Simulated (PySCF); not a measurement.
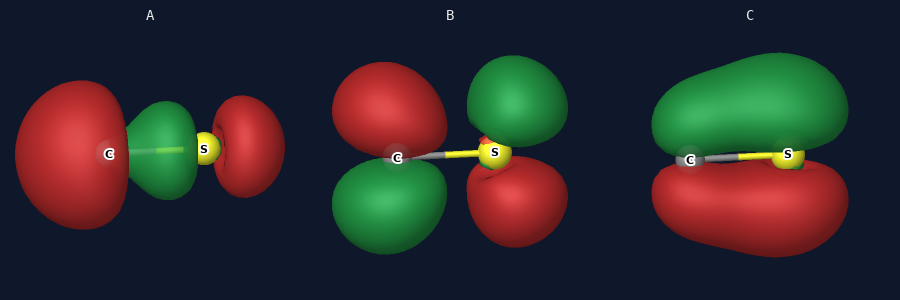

The picture shows: CS. Three frontier orbitals, each drawn at the value that holds 80 % of its norm (green and red are the two phases), in no order; of a degenerate pair one member is drawn.

Method: PySCF, PBE0/cc-pVDZ(-PP), non-relativistic Hamiltonian with scalar-relativistic core potentials where named, at a bond length of 1.544 Å.

Label each orbital by symmetry, say whether it is occupied, and order them by energy.

Answer. Orbital C: π, occupied, −9.95 eV; bonding, with no node between the atoms.
Orbital A: σ, occupied, −8.75 eV; mainly on C (80 %).
Orbital B: π, empty, −2.16 eV; antibonding, with a node between the atoms.
